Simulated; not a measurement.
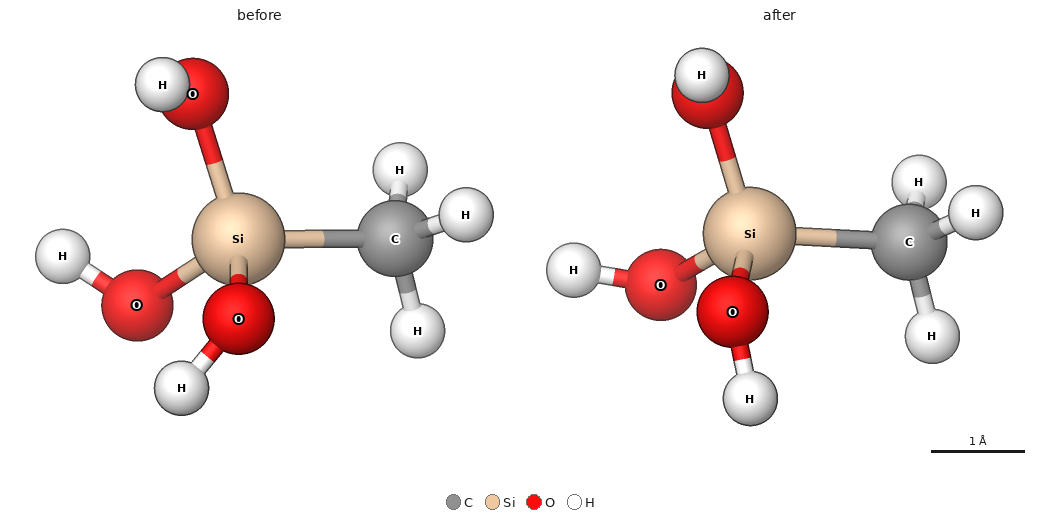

The structure of CH$_{6}$O$_{3}$Si before (left) and after (right) a relaxation, at one scale.

A ball-and-stick model, seen at a tilt.

The start comes from PBE-D4/def2-SVP.

All numbers below come from RKS PBE0-D4/def2-TZVP.

Input
```yaml
crystal:
  periodic: [false, false, false]
  atoms:
    - {symbol: C, position_ang: [-1.025604, 1.146310, 0.254427]}
    - {symbol: Si, position_ang: [0.195841, -0.224080, -0.035301]}
    - {symbol: O, position_ang: [0.212096, -1.270120, 1.279549]}
    - {symbol: O, position_ang: [1.749035, 0.391123, -0.229974]}
    - {symbol: O, position_ang: [-0.232642, -1.075884, -1.420321]}
    - {symbol: H, position_ang: [-0.646540, 1.852277, 1.020617]}
    - {symbol: H, position_ang: [-1.205756, 1.713196, -0.681360]}
    - {symbol: H, position_ang: [-1.995744, 0.739732, 0.605025]}
    - {symbol: H, position_ang: [1.114310, -1.448748, 1.598691]}
    - {symbol: H, position_ang: [2.139602, 0.158242, -1.090288]}
    - {symbol: H, position_ang: [-0.239298, -2.039149, -1.280465]}
basis:
  gaussian: {orbitals: def2-TZVP}
hamiltonian: {xc: pbe0, dispersion: d4}
relax: {f_tol: 0.005, max_steps: 150}
```

**Describe what moved and what it gained.**

The energy falls by 11.2 kJ/mol in 13 accepted moves (17 points after the start). The largest force component goes from 1 to 0.0032 eV/Å. The line search rejected the trial steps at points 3, 8, 10, 15 of the run, counted from 0. The atom that moves furthest after the best rigid fit is H10 (0.55 Å). By element the largest moves are H 0.55 Å, O 0.30 Å, Si 0.12 Å, C 0.10 Å. Among the contacts that change: Si2–O3 1.680 → 1.639 Å, Si2–O4 1.682 → 1.647 Å, C1–H6 1.109 → 1.092 Å, O3–H9 0.974 → 0.958 Å. Bond angles that change, for instance: Si2–O4–H10 112.7° → 117.9°, Si2–O5–H11 112.6° → 116.8°, O3–Si2–O4 108.0° → 103.8°. Among other motions, groups turn about Si2–O4 by about 60°, Si2–O5 by about 35°, Si2–O3 by about 25°.

The PBE0-D4/def2-TZVP relaxation behind this (11 atoms in its input) needed 28 s (wall time) on 4 threads (processor not recorded). The program was a development build.
